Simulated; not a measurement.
# AlRh: which structure is lowest, part 4 of 4

Which of 2 starting structures gives the lowest energy for AlRh? Each is relaxed alike.

DFT PBE, scalar-relativistic, plane waves, PAW. The steps go on from the part before.

**8. Coarse relaxation (candidate B)**

File input.yaml:

```yaml
crystal:
  lattice:
    - [2.7422134837, 0.0, 0.0]
    - [0.0, 2.7422134837, 0.0]
    - [0.0, 0.0, 3.5942583875]
  atoms:
    - { symbol: Al, position: [0.5, 0.5, 0.5] }
    - { symbol: Rh, position: [0.0, 0.0, 0.0] }
basis:
  ecutwfc: 420
kpoints:
  mp_grid: { grid: [6, 6, 6] }
hamiltonian:
  xc: pbe
scf:
  occupations: { method: gaussian, width: 0.1 }
  lower_state_search: "off"
output:
  forces: true
  stress: true
  eigenvalues: true
relax:
  adjacent_minimum: "off"
  f_tol: 0.04
  max_steps: 70
  cell: { stress_tol: 0.4 }
```

Started as:

```sh
$ dft run input.yaml --threads 1 --pin off --max-ram 2560MiB --backend cpu --events-out ev --progress --plain --runs-dir out
```

Standard output:

```text
Warning: RAYON_NUM_THREADS=1 ignored (pool sized by the plan → 1); use --threads N
Engine: dft, x86_64-unknown-linux-gnu
Pseudopotentials: kind: paw
Pseudopotential: Al, paw, valence charge 3, recommended cutoff 420 eV (normal), Al.paw
Pseudopotential: Rh, paw, valence charge 17, recommended cutoff 420 eV (normal), Rh.paw
Functional definition: PBE
  parameter kappa = 0.804
  parameter beta = 0.06672455060314922
  exchange = pbe_x(kappa = kappa, mu = beta*pi^2/3)
  correlation = pbe_c(beta = beta)
Crystal: 2 atoms, lattice volume = 27.028 Å³
Basis set: ecut = 420 eV, 537 PW (Γ), exchange–correlation on 40×40×50 points (8 copies of the dense FFT grid, shifted against one another)
Bands: 14, of which v1, the nominal top of the filled ones, is band 10 counted from 1 (9 counted from 0)
Symmetry: 16 space group operations
Space group: P4/mmm (ITA 123), of the structure as read, at distance tolerance 3.0e-5 Å
k-points: 40 of 216
Non-local potential: Al, projectors of the file, l = 0: 2, l = 1: 2, l = 2: 1
Non-local potential: Rh, projectors of the file, l = 0: 3, l = 1: 2, l = 2: 2, l = 3: 1
PAW form: soft (Blöchl's): semilocal exchange-correlation on the pseudo side does not see the compensation charge
PAW one-centre angular grid: Al, 110 points (default); XC on 64 Gauss nodes
PAW one-centre angular grid: Rh, 590 points (default); XC on 64 Gauss nodes
Initial density: superposition of atomic densities (neutral atoms: chi_scale 0, normalization atom), corrected by the library's trained network
Initial wavefunctions: pseudopotential atomic-orbital guess
Functional: x = pbe(κ = 0.804, μ = 0.2195149727645171), c = pbe(β = 0.06672455060314922)
SCF iter   1: F=—  HF=-6942.165667 eV  |F-HF|=—  |Δ(HF+E_count)|=         —  Δρ=3.12e-3  dr2=1.52e-3  ethr=1.77e-3  ⟨swp⟩=4.8  Hψ=2753  notcnv=0
preconditioner: auto → none  [insulator: Δε(μ)=0.135 eV  Ē_g=9.036 eV  σ=0.100 eV  W_gap=0.56  n_scr=6 (ndim 8)  ℏωp=24.7 eV  f_vac=0.000  D(μ)=0.64/eV (n_scr^D=2)  ε∞_Penn≈8.5]
SCF iter   2: F=—  HF=-6942.166226 eV  |F-HF|=—  |Δ(HF+E_count)|=   5.59e-4  Δρ=1.43e-3  dr2=2.43e-4  ethr=7.62e-6  ⟨swp⟩=2.1  Hψ=1082  notcnv=0
SCF iter   3: F=—  HF=-6942.166288 eV  |F-HF|=—  |Δ(HF+E_count)|=   6.15e-5  Δρ=1.76e-4  dr2=4.21e-6  ethr=1.21e-6  ⟨swp⟩=1.3  Hψ=609  notcnv=0
SCF iter   4: F=—  HF=-6942.166303 eV  |F-HF|=—  |Δ(HF+E_count)|=   1.50e-5  Δρ=3.18e-5  dr2=1.06e-7  ethr=2.11e-8  ⟨swp⟩=2.2  Hψ=842  notcnv=0
iter 5 did not close the SCF: its close was put off for the readings that it lacked (scf_convergence_deferred on its scf_iter line)
SCF iter   5: F=-6942.166303 eV  HF=-6942.166303 eV  |F-HF|=2.49e-9  |Δ(HF+E_count)|=   6.65e-8  Δρ=6.69e-6  dr2=2.97e-9  ethr=5.30e-10  ⟨swp⟩=2.7  Hψ=963  notcnv=0
SCF iter   6: F=-6942.166303 eV  HF=-6942.166303 eV  |F-HF|=2.64e-11  |Δ(HF+E_count)|=   2.76e-9  Δρ=6.89e-7  dr2=2.79e-11  ethr=1.49e-11  ⟨swp⟩=1.6  Hψ=1801  notcnv=0
SCF 1 converged in 6 iterations: F = -6942.166303 eV  dr2 = 2.79e-11
relax step   1: F+E_penalty+E_count = -6942.16630289 eV  Δ(F+E_penalty+E_count) = +0.000e0 eV  max|allowed force component| = 7.149e-31 eV/Å  Δτ_max = 0.0000 Å  P = +4.823 GPa  Ω = 27.028 Å³  (6 SCF iters, dr2 threshold 1.00e-7 eV, accepted)
Crystal: 2 atoms, lattice volume = 27.648 Å³
Basis set: ecut = 420 eV, 543 PW (Γ), exchange–correlation on 40×40×50 points (8 copies of the dense FFT grid, shifted against one another)
Initial density: handed on by an earlier stage of this run
Initial wavefunctions: those handed on with the density
iter 1 solved again at ethr=5.67e-5 eV; its pass at ethr=3.10e-3 eV (dr2=1.13e-2 eV) is discarded
SCF iter   1: F=—  HF=-6942.385094 eV  |F-HF|=—  |Δ(HF+E_count)|=         —  Δρ=8.32e-3  dr2=1.18e-2  ethr=5.67e-5  ⟨swp⟩=1.1  Hψ=3935  notcnv=0
preconditioner: auto → none  [insulator: Δε(μ)=0.216 eV  Ē_g=8.926 eV  σ=0.100 eV  W_gap=0.84  n_scr=6 (ndim 8)  ℏωp=24.5 eV  f_vac=0.000  D(μ)=0.32/eV (n_scr^D=0)  ε∞_Penn≈8.5]
SCF iter   2: F=—  HF=-6942.383404 eV  |F-HF|=—  |Δ(HF+E_count)|=   1.69e-3  Δρ=3.80e-3  dr2=1.62e-3  ethr=5.67e-5  ⟨swp⟩=1.1  Hψ=566  notcnv=0
SCF iter   3: F=—  HF=-6942.383208 eV  |F-HF|=—  |Δ(HF+E_count)|=   1.96e-4  Δρ=6.49e-4  dr2=7.82e-5  ethr=8.09e-6  ⟨swp⟩=1.2  Hψ=575  notcnv=0
SCF iter   4: F=—  HF=-6942.383264 eV  |F-HF|=—  |Δ(HF+E_count)|=   5.59e-5  Δρ=6.37e-5  dr2=5.34e-7  ethr=3.91e-7  ⟨swp⟩=2.3  Hψ=793  notcnv=0
iter 5 did not close the SCF: its close was put off for the readings that it lacked (scf_convergence_deferred on its scf_iter line)
SCF iter   5: F=-6942.383264 eV  HF=-6942.383264 eV  |F-HF|=1.51e-8  |Δ(HF+E_count)|=   9.65e-8  Δρ=1.67e-5  dr2=1.86e-8  ethr=2.67e-9  ⟨swp⟩=2.3  Hψ=918  notcnv=0
SCF iter   6: F=-6942.383264 eV  HF=-6942.383264 eV  |F-HF|=7.28e-11  |Δ(HF+E_count)|=   1.76e-8  Δρ=1.33e-6  dr2=2.62e-10  ethr=9.30e-11  ⟨swp⟩=1.4  Hψ=1771  notcnv=0
SCF 2 converged in 6 iterations: F = -6942.383264 eV  dr2 = 2.62e-10
relax step   2: F+E_penalty+E_count = -6942.38326386 eV  Δ(F+E_penalty+E_count) = -2.170e-1 eV  max|allowed force component| = 9.491e-30 eV/Å  Δτ_max = 0.0000 Å  P = -1.862 GPa  Ω = 27.648 Å³  energy of the carried Pulay correction = -4.003e-4 eV  (6 SCF iters, dr2 threshold 2.00e-7 eV, accepted)
Crystal: 2 atoms, lattice volume = 27.070 Å³
Basis set: ecut = 420 eV, 535 PW (Γ), exchange–correlation on 40×40×50 points (8 copies of the dense FFT grid, shifted against one another)
iter 1 solved again at ethr=6.25e-5 eV; its pass at ethr=3.10e-3 eV (dr2=1.25e-2 eV) is discarded
SCF iter   1: F=—  HF=-6942.485817 eV  |F-HF|=—  |Δ(HF+E_count)|=         —  Δρ=8.71e-3  dr2=1.25e-2  ethr=6.25e-5  ⟨swp⟩=1.5  Hψ=3756  notcnv=0
preconditioner: auto → none  [metal: Δε(μ)=0.065 eV  Ē_g=9.095 eV  σ=0.100 eV  W_gap=0.34  n_scr=6 (ndim 8)  ℏωp=24.7 eV  f_vac=0.000  D(μ)=0.48/eV (n_scr^D=0)]
SCF iter   2: F=—  HF=-6942.483497 eV  |F-HF|=—  |Δ(HF+E_count)|=   2.32e-3  Δρ=3.50e-3  dr2=1.22e-3  ethr=6.24e-5  ⟨swp⟩=1.4  Hψ=632  notcnv=0
SCF iter   3: F=—  HF=-6942.483323 eV  |F-HF|=—  |Δ(HF+E_count)|=   1.74e-4  Δρ=6.53e-4  dr2=4.19e-5  ethr=6.11e-6  ⟨swp⟩=1.5  Hψ=634  notcnv=0
SCF iter   4: F=—  HF=-6942.483383 eV  |F-HF|=—  |Δ(HF+E_count)|=   5.99e-5  Δρ=7.53e-5  dr2=7.54e-7  ethr=2.10e-7  ⟨swp⟩=2.4  Hψ=778  notcnv=0
iter 5 did not close the SCF: its close was put off for the readings that it lacked (scf_convergence_deferred on its scf_iter line)
SCF iter   5: F=-6942.483383 eV  HF=-6942.483383 eV  |F-HF|=4.31e-9  |Δ(HF+E_count)|=   5.21e-8  Δρ=1.62e-5  dr2=2.29e-8  ethr=3.77e-9  ⟨swp⟩=2.7  Hψ=974  notcnv=0
SCF iter   6: F=-6942.483383 eV  HF=-6942.483383 eV  |F-HF|=1.91e-11  |Δ(HF+E_count)|=   7.47e-9  Δρ=5.75e-7  dr2=5.16e-11  ethr=1.15e-10  ⟨swp⟩=1.4  Hψ=1691  notcnv=0
the search or the solves at the SCF's close seem to have found levels that the self-consistency loop had missed (the run counts 1). By its estimate they hold under 1e-12 electrons; where the run keeps them, the occupations were computed again with them
SCF 3 converged in 6 iterations: F = -6942.483383 eV  dr2 = 5.16e-11
relax step   3: F+E_penalty+E_count = -6942.48338305 eV  Δ(F+E_penalty+E_count) = -1.001e-1 eV  max|allowed force component| = 4.191e-31 eV/Å  Δτ_max = 0.0000 Å  P = +0.850 GPa  Ω = 27.070 Å³  energy of the carried Pulay correction = -1.234e-4 eV  (6 SCF iters, dr2 threshold 2.00e-7 eV, accepted)
[... 12 lines left out ...]
relax step   4: F+E_penalty+E_count = -6942.52427216 eV  Δ(F+E_penalty+E_count) = -4.089e-2 eV  max|allowed force component| = 4.437e-31 eV/Å  Δτ_max = 0.0000 Å  P = +1.554 GPa  Ω = 26.863 Å³  energy of the carried Pulay correction = -4.492e-5 eV  (6 SCF iters, dr2 threshold 2.00e-7 eV, accepted)
[... 12 lines left out ...]
relax step   5: F+E_penalty+E_count = -6942.52785188 eV  Δ(F+E_penalty+E_count) = -3.580e-3 eV  max|allowed force component| = 1.479e-31 eV/Å  Δτ_max = 0.0000 Å  P = +1.865 GPa  Ω = 26.767 Å³  energy of the carried Pulay correction = -4.105e-5 eV  (6 SCF iters, dr2 threshold 2.00e-7 eV, accepted)
[... 13 lines left out ...]
relax step   6: F+E_penalty+E_count = -6942.53677628 eV  Δ(F+E_penalty+E_count) = -8.924e-3 eV  max|allowed force component| = 6.903e-31 eV/Å  Δτ_max = 0.0000 Å  P = -0.234 GPa  Ω = 27.057 Å³  energy of the carried Pulay correction = -1.785e-4 eV  (6 SCF iters, dr2 threshold 2.00e-7 eV, accepted)
[... 13 lines left out ...]
relax step   7: F+E_penalty+E_count = -6942.53808393 eV  Δ(F+E_penalty+E_count) = -1.308e-3 eV  max|allowed force component| = 4.437e-31 eV/Å  Δτ_max = 0.0000 Å  P = +0.009 GPa  Ω = 27.012 Å³  energy of the carried Pulay correction = -1.607e-4 eV  (6 SCF iters, dr2 threshold 2.00e-7 eV, accepted)
[... 12 lines left out ...]
relax step   8: F+E_penalty+E_count = -6942.54318462 eV  Δ(F+E_penalty+E_count) = -5.101e-3 eV  max|allowed force component| = 3.944e-31 eV/Å  Δτ_max = 0.0000 Å  P = +0.304 GPa  Ω = 27.012 Å³  stress off target by 5.42e-1 GPa  SCF on the basis re-selected at this cell (its energy is not comparable with the rows above)  (6 SCF iters)
[... 14 lines left out ...]
relax step   9: F+E_penalty+E_count = -6942.54336544 eV  Δ(F+E_penalty+E_count) = -1.808e-4 eV  max|allowed force component| = 4.930e-32 eV/Å  Δτ_max = 0.0000 Å  P = -0.054 GPa  Ω = 27.061 Å³  energy of the carried Pulay correction = -2.686e-5 eV  (6 SCF iters, dr2 threshold 2.00e-7 eV, accepted)
iter 1 solved again at ethr=8.98e-9 eV; its pass at ethr=3.10e-3 eV (dr2=1.80e-6 eV) is discarded
SCF iter   1: F=—  HF=-6942.543398 eV  |F-HF|=—  |Δ(HF+E_count)|=         —  Δρ=1.15e-5  dr2=5.99e-9  ethr=8.98e-9  ⟨swp⟩=3.4  Hψ=4453  notcnv=0
preconditioner: auto → none  [insulator: Δε(μ)=0.250 eV  Ē_g=9.146 eV  σ=0.100 eV  W_gap=0.80  n_scr=6 (ndim 8)  ℏωp=24.7 eV  f_vac=0.000  D(μ)=0.43/eV (n_scr^D=0)  ε∞_Penn≈8.3]
iter 2 did not close the SCF: its close was put off for the readings that it lacked (scf_convergence_deferred on its scf_iter line)
SCF iter   2: F=-6942.543382 eV  HF=-6942.543382 eV  |F-HF|=2.27e-9  |Δ(HF+E_count)|=   1.64e-5  Δρ=4.89e-6  dr2=9.23e-10  ethr=2.99e-11  ⟨swp⟩=2.0  Hψ=872  notcnv=0
iter 3 did not close the SCF: its close was put off for the readings that it lacked (scf_convergence_deferred on its scf_iter line)
SCF iter   3: F=-6942.543382 eV  HF=-6942.543382 eV  |F-HF|=4.24e-10  |Δ(HF+E_count)|=   2.12e-9  Δρ=1.86e-6  dr2=1.04e-10  ethr=4.62e-12  ⟨swp⟩=2.5  Hψ=819  notcnv=0
iter 4 did not close the SCF: its close was put off for the readings that it lacked (scf_convergence_deferred on its scf_iter line)
SCF iter   4: F=-6942.543382 eV  HF=-6942.543382 eV  |F-HF|=3.64e-12  |Δ(HF+E_count)|=  4.32e-10  Δρ=2.97e-7  dr2=7.05e-12  ethr=1.00e-12  ⟨swp⟩=2.8  Hψ=913  notcnv=0
iter 5 did not close the SCF: its close was put off for the readings that it lacked (scf_convergence_deferred on its scf_iter line)
SCF iter   5: F=-6942.543382 eV  HF=-6942.543382 eV  |F-HF|=9.09e-13  |Δ(HF+E_count)|=  7.28e-12  Δρ=2.97e-8  dr2=1.09e-13  ethr=1.00e-12  ⟨swp⟩=1.0  Hψ=560  notcnv=0
SCF iter   6: F=-6942.543382 eV  HF=-6942.543382 eV  |F-HF|=9.09e-13  |Δ(HF+E_count)|=    0.00e0  Δρ=8.27e-9  dr2=1.64e-14  ethr=1.00e-12  ⟨swp⟩=1.0  Hψ=1280  notcnv=0
SCF 10 converged in 6 iterations: F = -6942.543382 eV  dr2 = 1.64e-14
relax step  10: F+E_penalty+E_count = -6942.54338202 eV  Δ(F+E_penalty+E_count) = -1.658e-5 eV  max|allowed force component| = 4.930e-32 eV/Å  Δτ_max = 0.0000 Å  P = -0.054 GPa  Ω = 27.061 Å³  stress off target by 1.14e-1 GPa  SCF on the basis re-selected at this cell (its energy is not comparable with the rows above)  (6 SCF iters)
basis re-selected at this cell: Δ(F+E_penalty+E_count) = -1.658e-5 eV, ΔP = +0.000 GPa vs the last step (what re-selecting the basis moved, of the pressure what is left beyond the Pulay correction that the steps carried, after the strain that the cell walked since its last selection, with what the two solves' SCF thresholds leave and, on support functions, any second-order correction that the steps lacked; it is no measure of the basis error at this ecutwfc). This SCF's stress stands 1.14e-1 GPa from its target on what of the cell is left free (relax.cell.stress_tol is 4.00e-1 GPa) and its largest allowed force component is 4.93e-32 eV/Å (relax.f_tol is 4.00e-2 eV/Å): within both
SCF converged after 6 iterations
Free energy (F): -6942.543382 eV
Harris-Foulkes:  -6942.543382 eV  (|F-HF|=9.09e-13)
Internal energy: -6942.541254 eV  (E = F + TS)
E sigma→0 (E₀):  -6942.542318 eV
Entropy (-TS):   -0.002128 eV (-1.064 meV/atom)
Fermi energy:    16.634139 eV
--- Per-component energies (eV) ---
  E_band       = -153.144155
  E_kinetic    = 601.999029
  E_local      = -2199.850934  (includes V_loc(G=0)·N_el)
  E_nonlocal   = 364.857153
  E_hartree    = 833.282367
  E_xc         = -263.816995
  E_vxc        = -310.437244  (∫ρ·V_xc dr)
  E_paw        = -4055.192309  (= ΣΔE_a)
  E_vpaw       = -276.277786  (= ΣTr[D̂ρ^β])
  E_aug_tail   = 0.000901  (compensation charges beyond the density's cutoff)
  E_ewald      = -2223.820464
  E_smearing   = -0.002128  (= −TS)
  E_closure    = -0.000000  (closes the sum)
  Σ components = -6942.543382   (vs F -6942.543382, Δ=0.00e0)
--- Forces (eV/Å), atoms counted from 1 ---
  atom   1  Al     0.00000000     0.00000000     0.00000000
  atom   2  Rh     0.00000000    -0.00000000     0.00000000
  max |Σ_I F_I| component: 9.86e-32 eV/Å
--- Stress (GPa, compression-positive) ---
       -0.113745       0.000000       0.000000
        0.000000      -0.113745       0.000000
        0.000000       0.000000       0.065907
  P = ⅓ Tr σ = -0.0539 GPa (-0.539 kbar)
--- Band table (eV; the first three rows and the last of 40) ---
  k-point 0: bands = ["-62.1781", "-30.0496", "-30.0496", "-30.0482", "5.9419", "11.8068", "11.8070", "14.9317", "14.9381", "14.9381", "21.5594", "21.5594", "21.5933", "26.0155"]
  k-point 1: bands = ["-62.1758", "-30.0823", "-30.0468", "-30.0468", "6.4513", "11.9337", "11.9603", "14.4938", "14.4938", "14.9810", "19.4738", "22.4293", "22.4293", "25.2533"]
  k-point 2: bands = ["-62.1712", "-30.1501", "-30.0412", "-30.0412", "7.8723", "11.5956", "12.2953", "13.7796", "13.7796", "15.0818", "17.3287", "23.8869", "24.4278", "24.4278"]
  k-point 39: bands = ["-62.1511", "-30.1545", "-30.1542", "-30.1542", "10.8770", "10.8770", "10.8780", "16.1404", "16.1474", "18.2336", "19.4460", "19.4460", "19.4520", "23.1242"]
--- Relaxed structure (8 steps of the walk, 8 accepted, 2 SCFs on fresh bases) ---
  F+E_penalty+E_count = -6942.54338202 eV   max|allowed force component| = 4.930e-32 eV/Å   (the final SCF, on the basis selected at the relaxed cell)
  cell:  # Å, volume = 27.0610 Å³
    - [3.0033582917788926, -1.759831719915667e-34, 0.0]
    - [-1.759831719915667e-34, 3.0033582917788926, 0.0]
    - [0.0, 0.0, 3.000056463572447]
  atoms:
    - { symbol: Al, position: [0.5, 0.5, 0.5] }
    - { symbol: Rh, position: [-6.434446986835036e-86, -8.77908465111835e-36, 0.0] }
```

Wall time 8.1 s (1 thread of Intel Xeon Platinum 8488C (Sapphire Rapids), shared host); peak memory 0.36 GiB.

Relaxation path:

| step | energy from step 1 (eV/cell) | largest force component (eV/Å) | pressure (GPa) | volume (Å³) |
| --- | --- | --- | --- | --- |
| 1 | 0.0000 | 0.0000 | 4.82 | 27.03 |
| 2 | -0.2170 | 0.0000 | -1.86 | 27.65 |
| 3 | -0.3171 | 0.0000 | 0.85 | 27.07 |
| 4 | -0.3580 | 0.0000 | 1.55 | 26.86 |
| 5 | -0.3615 | 0.0000 | 1.87 | 26.77 |
| 6 | -0.3705 | 0.0000 | -0.23 | 27.06 |
| 7 | -0.3718 | 0.0000 | 0.01 | 27.01 |
| 8 | -0.3769 | 0.0000 | 0.30 | 27.01 |
| 9 | -0.3771 | 0.0000 | -0.05 | 27.06 |
| 10 | -0.3771 | 0.0000 | -0.05 | 27.06 |

Step 1 is the start. Steps 8, 10 each repeat the geometry before them on a plane-wave basis chosen anew, so the energy can jump there without any move.

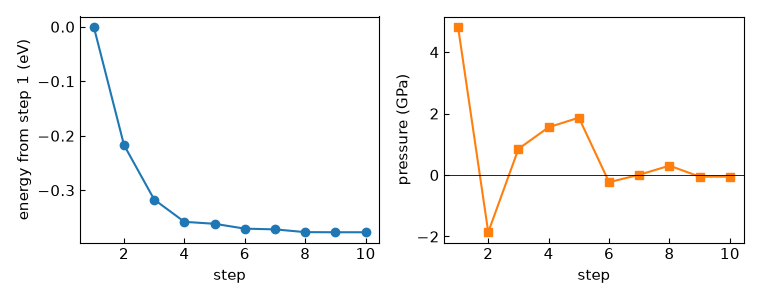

Energy and pressure along the relaxation.

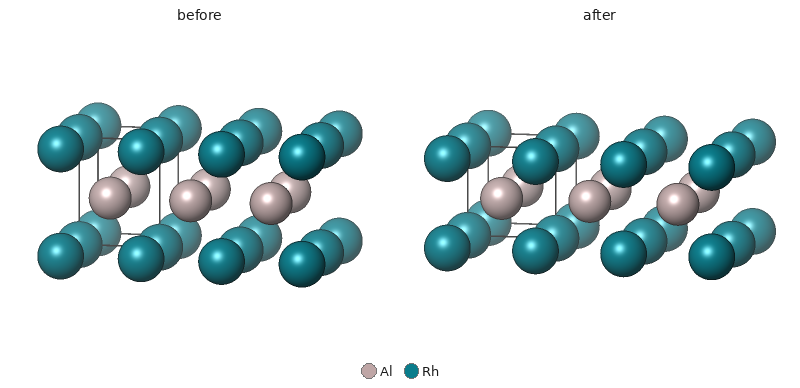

The structure before (left) and after (right) the relaxation, drawn at the same scale.

|  | before | after | change |
| --- | --- | --- | --- |
| a (Å) | 2.742 | 3.003 | +9.5 % |
| b (Å) | 2.742 | 3.003 | +9.5 % |
| c (Å) | 3.594 | 3.000 | -16.5 % |
| volume (Å³/atom) | 13.51 | 13.53 | +0.1 % |
| shortest distance (Å) | 2.644 | 2.600 | -1.7 % |
| space group (0.01 Å) | P4/mmm | Pm-3m | changed |

Forces and stress were held to the start's 16 operations: a distortion of lower symmetry was not tested.

**9. Relaxing cell and atoms (candidate B)**

File input.yaml:

```yaml
crystal:
  lattice:
    - [3.0022576824, 0.0, 0.0]
    - [0.0, 3.0022576824, 0.0]
    - [0.0, 0.0, 3.0022576824]
  atoms:
    - { symbol: Al, position: [0.5, 0.5, 0.5] }
    - { symbol: Rh, position: [0.0, 0.0, 0.0] }
basis:
  ecutwfc: 420
kpoints:
  mp_grid: { grid: [18, 18, 18] }
hamiltonian:
  xc: pbe
scf:
  occupations: { method: gaussian, width: 0.1 }
output:
  forces: true
  stress: true
  eigenvalues: true
relax:
  adjacent_minimum: "off"
  f_tol: 0.01
  max_steps: 80
  cell: { stress_tol: 0.05 }
```

Started as:

```sh
$ dft run input.yaml --threads 1 --pin off --max-ram 2560MiB --backend cpu --events-out ev --progress --plain --runs-dir out
```

Standard output, cut to the lines that bear on the results:

```text
Warning: RAYON_NUM_THREADS=1 ignored (pool sized by the plan → 1); use --threads N
[...]
[... 4 set-up lines as earlier in the session ...]
[...]
Crystal: 2 atoms, lattice volume = 27.061 Å³
[...]
  F+E_penalty+E_count = -6942.54423911 eV   max|allowed force component| = 6.574e-32 eV/Å   (the final SCF, on the basis selected at the relaxed cell)
  cell:  # Å, volume = 27.0292 Å³
    - [3.0010812231154103, -2.407412430484045e-35, -8.024708101613482e-36]
    - [-1.6049416203226965e-35, 3.0010812231154103, 0.0]
    - [-8.024708101613482e-36, 0.0, 3.0010812231154103]
  atoms:
    - { symbol: Al, position: [0.5, 0.5, 0.5] }
    - { symbol: Rh, position: [2.9234747362269743e-36, -5.3749793351751786e-108, -2.505835488194549e-37] }
```

Run time: 12 s. Hardware: 1 thread of Intel Xeon Platinum 8488C (Sapphire Rapids), shared host; peak memory 0.42 GiB.

Step by step:

| step | energy from step 1 (eV/cell) | largest force component (eV/Å) | pressure (GPa) | volume (Å³) |
| --- | --- | --- | --- | --- |
| 1 | 0.0000 | 0.0000 | -0.19 | 27.06 |
| 2 | 0.0000 | 0.0000 | 0.04 | 27.03 |
| 3 | 0.0000 | 0.0000 | 0.04 | 27.03 |

Step 1 is the start. Step 3 repeats the geometry before it on a plane-wave basis chosen anew for that cell, so its energy need not be comparable with the rows above.

|  | before | after | change |
| --- | --- | --- | --- |
| a (Å) | 3.002 | 3.001 | 0.0 % |
| b (Å) | 3.002 | 3.001 | 0.0 % |
| c (Å) | 3.002 | 3.001 | 0.0 % |
| volume (Å³/atom) | 13.53 | 13.51 | -0.1 % |
| shortest distance (Å) | 2.600 | 2.599 | 0.0 % |
| space group (0.01 Å) | Pm-3m | Pm-3m | same |

The run keeps the 48 symmetry operations of the start, so it could not have lowered the symmetry.

**10. Changing settings: occupations.method tetrahedron_uncorrected, lower_state_search off, width left out**

File input.yaml:

```yaml
crystal:
  lattice:
    - [3.0010812231, 0.0, 0.0]
    - [0.0, 3.0010812231, 0.0]
    - [0.0, 0.0, 3.0010812231]
  atoms:
    - { symbol: Al, position: [0.5, 0.5, 0.5] }
    - { symbol: Rh, position: [0.0, 0.0, 0.0] }
basis:
  ecutwfc: 420
kpoints:
  mp_grid: { grid: [18, 18, 18] }
hamiltonian:
  xc: pbe
scf:
  occupations: { method: tetrahedron_uncorrected }
  lower_state_search: "off"
output:
  forces: true
  eigenvalues: true
  stress: true
```

Started as:

```sh
$ dft run input.yaml --threads 1 --pin off --max-ram 2560MiB --backend cpu --events-out ev --progress --plain --runs-dir out
```

Standard output, cut to the lines that bear on the results:

```text
Warning: RAYON_NUM_THREADS=1 ignored (pool sized by the plan → 1); use --threads N
[...]
[... 4 set-up lines as earlier in the session ...]
[...]
Crystal: 2 atoms, lattice volume = 27.029 Å³
[...]
  atom   2  Rh    -0.00000000     0.00000000     0.00000000
[...]
--- Stress (GPa, compression-positive) ---
        0.049797      -0.000000      -0.000000
       -0.000000       0.049797       0.000000
        0.000000       0.000000       0.049797
  P = ⅓ Tr σ = 0.0498 GPa (0.498 kbar)
--- Band table (eV; the first three rows and the last of 220) ---
  k-point 0: bands = ["-62.1735", "-30.0430", "-30.0430", "-30.0430", "5.9569", "11.8156", "11.8156", "14.9482", "14.9482", "14.9482", "21.5981", "21.5981", "21.5981", "26.0431"]
[...]
```

It took 3 s on 1 thread of Intel Xeon Platinum 8488C (Sapphire Rapids), shared host; peak memory 0.41 GiB.

| run | ending | energy change | pressure (GPa) | gap (eV) | force (eV/Å) | cycles | time |
| --- | --- | --- | --- | --- | --- | --- | --- |
| step 9 | converged | 0 | 0.0 | 0.00 | 0.00 | - | 12 s |
| variant | converged | +5.5 meV/atom (σ→0) | 0.0 | 0.00 | 0.00 | 6 | 3 s |

Changing the smearing and search for lower states moves the energy by +5.5 meV/atom (σ→0 values).

**11. Results**

The summary covers parts 1 to 4. Changes of volume or cell count from the first structure of part 1.

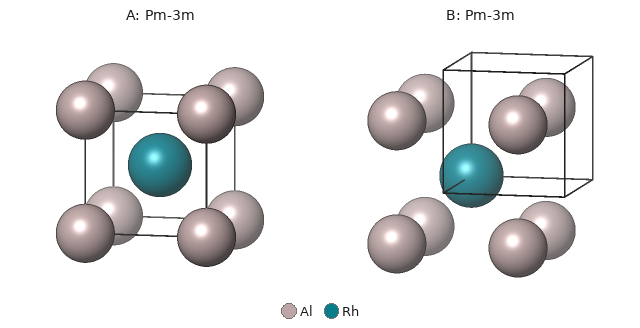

The relaxed structures, one cell each, at one scale.

Formation energies count from the elements, computed with the same settings in runs not shown here.

```
candidate                               start  space group at the end  atoms  volume (Å³/atom)  energy above the lowest (meV/atom)  gap on the mesh (eV)  formation energy (eV/atom)
        B  CuAu (L1_0) type (P4/mmm, No. 123)                   Pm-3m      2             13.51                                 0.0                  0.00                      -1.075
        A        tenorite type (C2/c, No. 15)                   Pm-3m      2             13.52                                 0.0                  0.00                      -1.075
```

What this shows: B and A end within 0.1 meV/atom of each other in the same space group, most likely the same structure. Other structures, not tried here, may lie lower. Candidate A, B ended in another space group than at the start: C2/c to Pm-3m, P4/mmm to Pm-3m. With -1.08 eV/atom the lowest lies under the elements, which doesn't yet make it stable against other compounds of them.
